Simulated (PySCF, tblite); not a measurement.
# 1H-Pyrazole (C₃H₄N₂): isotopologues and vibrational averages

Aim: rotational constants, zero-point energies and shieldings of isotopologues of 1H-Pyrazole (C₃H₄N₂) (`c1cn[nH]c1`).

Computed with tblite 0.8.0 (tight binding) and PySCF 2.14.0 (DFT, with response routines of our own); each step states its level. Atoms count from 0 throughout.

### Step 1. The molecule as given

9 atoms, charge 0, multiplicity 1; geometry from: force field or distance geometry start.

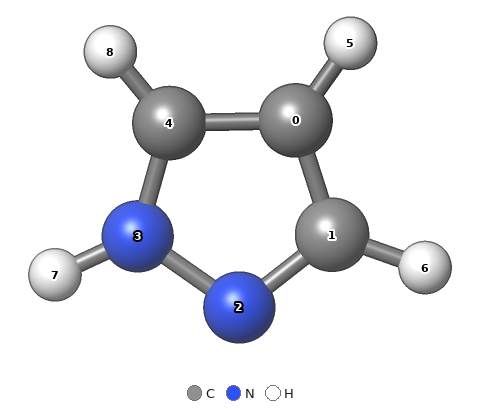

The starting geometry (carbon grey, nitrogen blue, hydrogen white), atoms numbered.

### Step 2. GFN2-xTB relaxation, lowest of a short conformer search

The job: settings as JSON, then the geometry in Å.

```
{"job": {"xc": "GFN2-xTB", "basis": "xTB", "kind": "relax"}, "charge": 0, "multiplicity": 1}
C      0.537000     0.805500     0.217700
C      1.178900    -0.326600    -0.140100
N      0.313500    -1.300200    -0.350900
N     -0.954600    -0.742100    -0.257100
C     -0.843700     0.513700     0.166600
H      0.978200     1.739700     0.468900
H      2.270200    -0.490000    -0.158600
H     -1.782200    -1.329600    -0.367400
H     -1.642900     1.153600     0.320200
```

Command:

```sh
$ OMP_NUM_THREADS=1 python ens_run.py task.json out
```

The driver reads the study from task.json and runs its stages one after another.

The program printed:

```text
step      E/eV     max force
  0    -388.26554    2.847
  1    -388.44596    1.645
  2    -388.50494    0.634
  3    -388.53548    0.392
  4    -388.54161    0.242
  5    -388.54527    0.220
  6    -388.54841    0.238
  7    -388.55078    0.144
  8    -388.55213    0.105
  9    -388.55276    0.046
 10    -388.55291    0.029
 11    -388.55295    0.017
 12    -388.55297    0.015
 13    -388.55298    0.013
 14    -388.55299    0.009
 15    -388.55300    0.006
 16    -388.55300    0.006
 17    -388.55301    0.004
```

Relaxing gained 0.287 eV and moved the atoms by 0.05 Å on average (rms).

### Step 3. Tight optimisation and Hessian

The job: settings as JSON, then the geometry in Å.

```
{"job": {"xc": "B3LYP", "basis": "pcSseg-1", "grid": 2, "temperatures": [500, 700], "kind": "geom"}, "charge": 0, "multiplicity": 1}
C      0.521395     0.841189     0.221870
C      1.170777    -0.354977    -0.120051
N      0.300270    -1.308032    -0.383223
N     -0.896818    -0.754929    -0.219296
C     -0.817084     0.540935     0.146089
H      0.970155     1.776931     0.483235
H      2.222728    -0.549387    -0.181839
H     -1.727654    -1.305254    -0.367464
H     -1.689523     1.137500     0.319960
```

The program printed:

```text
step   0  E = -6154.6764869 eV  max force = 1.29832
step   1  E = -6154.7062839 eV  max force = 0.12218
step   2  E = -6154.7065063 eV  max force = 0.00913
step   3  E = -6154.7065084 eV  max force = 0.00053
step   4  E = -6154.7065084 eV  max force = 0.00053
step   5  E = -6154.7065084 eV  max force = 0.00017
harmonic wavenumbers (cm-1): 547.4 642.8 693.9 756.5 851.4 904.1 923.4 940.6 1044.9 1050.3 1139.7 1178.1 1277.1 1384.6 1422.4 1478.9 1565.0 3230.2 3243.7 3260.8 3637.2
```

It took 4.9 min on 1 thread of Intel Xeon Platinum 8488C, shared host; peak memory 0.57 GiB.

### Step 4. Displacements along the modes, parent

The job: settings as JSON, then the geometry in Å.

```
{"job": {"xc": "B3LYP", "basis": "pcSseg-1", "grid": 2, "temperatures": [500, 700], "kind": "vib", "mass_numbers": [12, 12, 14, 14, 12, 1, 1, 1, 1]}, "charge": 0, "multiplicity": 1}
C      0.523098     0.846796     0.223364
C      1.173352    -0.359621    -0.121303
N      0.307216    -1.331827    -0.389592
N     -0.898176    -0.755212    -0.218817
C     -0.821393     0.549463     0.148634
H      0.969633     1.795015     0.487884
H      2.235665    -0.559777    -0.184901
H     -1.729658    -1.307890    -0.369165
H     -1.705491     1.147027     0.323178
```

The program printed:

```text
mode    cm-1    km/mol   phi_rrr   E(+)/cm-1  E(-)/cm-1
  1    547.37    59.69      -0.3     109.71     110.11
  2    642.80     0.10       0.1     115.90     115.79
  3    693.94    23.74       0.5     125.35     125.10
  4    756.52    94.46       1.0     139.30     139.02
  5    851.40    11.31      -0.2     154.80     154.98
  6    904.05     2.65       0.2     164.48     164.52
  7    923.41     9.89       4.7     166.41     166.07
  8    940.56     3.96       2.9     169.49     169.27
  9   1044.89    37.58      60.5     190.63     186.32
 10   1050.27    12.41      34.1     190.82     188.35
 11   1139.72    20.71     107.7     209.22     201.52
 12   1178.06     0.92    -184.4     205.62     218.88
 13   1277.15     2.23      66.2     232.53     227.60
 14   1384.57     4.29    -118.1     245.28     253.67
 15   1422.36    13.40      26.7     257.16     255.27
 16   1478.94     6.80     132.2     271.30     261.82
 17   1565.00     5.98      32.8     283.05     280.70
 18   3230.19     1.97    1482.0     638.74     532.35
 19   3243.73     0.42     613.7     608.51     564.45
 20   3260.83     0.06    1322.5     637.09     542.04
 21   3637.20    96.52    2342.2     745.92     577.93
```

It took 5 min on 1 thread of Intel Xeon Platinum 8488C, shared host; peak memory 0.57 GiB.

### Step 5. Displacements along the modes, 2H at atom 6

Changed since step 4:

```diff
@@ -1,2 +1,2 @@
-{"job": {"xc": "B3LYP", "basis": "pcSseg-1", "grid": 2, "temperatures": [500, 700], "kind": "vib", "mass_numbers": [12, 12, 14, 14, 12, 1, 1, 1, 1]}, "charge": 0, "multiplicity": 1}
+{"job": {"xc": "B3LYP", "basis": "pcSseg-1", "grid": 2, "temperatures": [500, 700], "kind": "vib", "mass_numbers": [12, 12, 14, 14, 12, 1, 2, 1, 1]}, "charge": 0, "multiplicity": 1}
 C      0.523098     0.846796     0.223364
```

The program printed:

```text
mode    cm-1    km/mol   phi_rrr   E(+)/cm-1  E(-)/cm-1
  1    546.45    49.39      -0.3     109.21     109.61
  2    581.83    26.73       0.3     105.34     105.31
  3    679.79    35.87      -0.1     123.19     123.39
  4    727.29    21.16       0.8     131.61     131.34
  5    770.86    44.78       0.6     141.26     141.11
  6    832.46    17.08       2.3     150.54     150.34
  7    874.62     3.34      -0.3     159.32     159.52
  8    914.09     5.58       2.3     164.64     164.48
  9    959.81     0.24       3.8     172.97     172.70
 10   1048.24    24.10      37.1     190.40     187.72
 11   1090.32    18.20     -86.3     193.47     199.58
 12   1167.43     1.43     161.7     216.12     204.49
 13   1213.65    15.96     -58.5     216.46     220.78
 14   1373.14     5.57     150.8     252.83     242.07
 15   1404.75    11.11     -33.2     251.91     254.23
 16   1476.29     6.18     147.6     271.38     260.78
 17   1549.47     8.49     -64.3     276.82     281.40
 18   2397.55     2.40    1200.5     477.50     391.27
 19   3242.39     0.23    -305.8     575.45     597.40
 20   3259.59     0.12    1380.2     639.09     539.89
 21   3637.20    96.49    2342.2     745.92     577.93
```

Wall time 5 min (1 thread of Intel Xeon Platinum 8488C, shared host); peak memory 0.57 GiB.

### Step 6. Displacements along the modes, 2H at atom 7

Changed since step 5:

```diff
@@ -1,2 +1,2 @@
-{"job": {"xc": "B3LYP", "basis": "pcSseg-1", "grid": 2, "temperatures": [500, 700], "kind": "vib", "mass_numbers": [12, 12, 14, 14, 12, 1, 2, 1, 1]}, "charge": 0, "multiplicity": 1}
+{"job": {"xc": "B3LYP", "basis": "pcSseg-1", "grid": 2, "temperatures": [500, 700], "kind": "vib", "mass_numbers": [12, 12, 14, 14, 12, 1, 1, 2, 1]}, "charge": 0, "multiplicity": 1}
 C      0.523098     0.846796     0.223364
```

The program printed:

```text
mode    cm-1    km/mol   phi_rrr   E(+)/cm-1  E(-)/cm-1
  1    431.64    46.09      -0.3      86.74      87.05
  2    626.04     2.56       0.1     112.74     112.73
  3    672.88     9.85      -0.6     121.09     121.18
  4    754.76    77.14       1.1     139.16     138.83
  5    849.32     5.89      -0.2     154.45     154.66
  6    875.49    25.61       1.0     158.06     157.98
  7    904.05     2.58      -0.3     164.51     164.48
  8    930.44     1.07      -5.9     167.30     167.72
  9    968.38     3.82       1.3     174.46     174.39
 10   1037.78    36.03     -73.2     184.51     189.74
 11   1063.61     4.81      60.3     193.95     189.58
 12   1158.42     3.81     129.8     213.27     203.98
 13   1234.50     1.79      76.7     225.32     219.63
 14   1343.92     1.41      -5.2     241.85     242.21
 15   1406.47    10.58      94.0     256.72     250.01
 16   1442.38     7.97     -42.2     258.31     261.31
 17   1546.53     4.57      58.2     280.66     276.46
 18   2673.26    60.47    1444.0     536.82     433.14
 19   3230.21     2.09   -1483.8     532.30     638.82
 20   3243.79     0.24    -597.1     565.04     607.91
 21   3260.95     0.19    1320.3     637.03     542.12
```

It took 6 min on 1 thread of Intel Xeon Platinum 8488C, shared host; peak memory 0.57 GiB.

### Step 7. Vibrational averages by isotopologue

The job: settings as JSON, then the geometry in Å.

```
{"job": {"xc": "B3LYP", "basis": "pcSseg-1", "grid": 2, "temperatures": [500, 700], "kind": "iso"}, "charge": 0, "multiplicity": 1}
C      0.523098     0.846796     0.223364
C      1.173352    -0.359621    -0.121303
N      0.307216    -1.331827    -0.389592
N     -0.898176    -0.755212    -0.218817
C     -0.821393     0.549463     0.148634
H      0.969633     1.795015     0.487884
H      2.235665    -0.559777    -0.184901
H     -1.729658    -1.307890    -0.369165
H     -1.705491     1.147027     0.323178
```

The program printed:

```text
parent
  Be/MHz 9654.243 9431.295 4770.733
  B0/MHz 9575.897 9353.532 4729.745
  ZPE/cm-1 15586.5
  <sigma>(0 K)/ppm 65.491 30.319 -103.772 26.676 43.450 24.806 23.506 21.873 23.716
2H at atom 6
  Be/MHz 9464.021 8792.384 4557.924
  B0/MHz 9388.095 8721.956 4519.601
  ZPE/cm-1 14873.6
  <sigma>(0 K)/ppm 65.659 30.621 -103.484 26.794 43.454 24.808 23.587 21.877 23.717
2H at atom 7
  Be/MHz 9468.894 8887.57 4584.514
  B0/MHz 9389.891 8821.208 4546.742
  ZPE/cm-1 14827.4
  <sigma>(0 K)/ppm 65.541 30.432 -103.103 27.398 43.795 24.809 23.511 21.952 23.720
```

Rotational constants (MHz) at equilibrium and in the ground state:

| isotopologue | Be | B0 | zero-point change (cm⁻¹) |
| --- | --- | --- | --- |
| parent | 9654.2, 9431.3, 4770.7 | 9575.9, 9353.5, 4729.7 | 0.0 |
| 2H at atom 6 | 9464.0, 8792.4, 4557.9 | 9388.1, 8722.0, 4519.6 | -712.9 |
| 2H at atom 7 | 9468.9, 8887.6, 4584.5 | 9389.9, 8821.2, 4546.7 | -759.1 |

Shieldings of the first species (ppm): at equilibrium, the vibrational parts at 0 K, and the averages:

| atom | equilibrium | anharmonic | harmonic | 0 K | 500 K | 700 K |
| --- | --- | --- | --- | --- | --- | --- |
| C0 | 69.85 | -1.42 | -2.94 | 65.49 | 64.77 | 63.98 |
| C1 | 34.49 | -1.76 | -2.41 | 30.32 | 29.51 | 28.69 |
| N2 | -90.88 | -5.31 | -7.59 | -103.77 | -106.56 | -109.50 |
| N3 | 34.57 | -2.34 | -5.55 | 26.68 | 25.95 | 25.02 |
| C4 | 48.65 | -1.98 | -3.22 | 43.45 | 42.30 | 41.19 |
| H5 | 25.21 | -0.11 | -0.30 | 24.81 | 24.77 | 24.73 |
| H6 | 23.96 | -0.15 | -0.31 | 23.51 | 23.46 | 23.42 |
| H7 | 22.31 | -0.04 | -0.39 | 21.87 | 21.88 | 21.87 |
| H8 | 24.15 | -0.12 | -0.31 | 23.72 | 23.67 | 23.63 |

Isotope effects on the shieldings at 0 K (ppb; positive means more shielded):

| atom | 2H at atom 6 | 2H at atom 7 |
| --- | --- | --- |
| C0 | 168 | 50 |
| C1 | 302 | 113 |
| N2 | 287 | 670 |
| N3 | 118 | 722 |
| C4 | 4 | 346 |
| H5 | 2 | 3 |
| H6 | 82 | 5 |
| H7 | 4 | 79 |
| H8 | 1 | 4 |

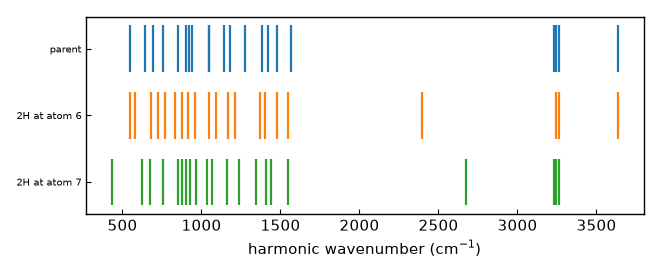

Harmonic wavenumbers of each isotopologue.

### Step 8. Results

| quantity | value |
| --- | --- |
| point group | Cs |
| B0 of the first species | 9575.9, 9353.5, 4729.7 MHz |
| zero-point energy | 15586 cm⁻¹ |
| zero-point change of σ(N2) | -12.90 ppm |

Zero-point motion changes the shielding of N2 most, by -12.90 ppm. The largest secondary isotope effect is 722 ppb on N3, 1 bond from the change (2H at atom 7).
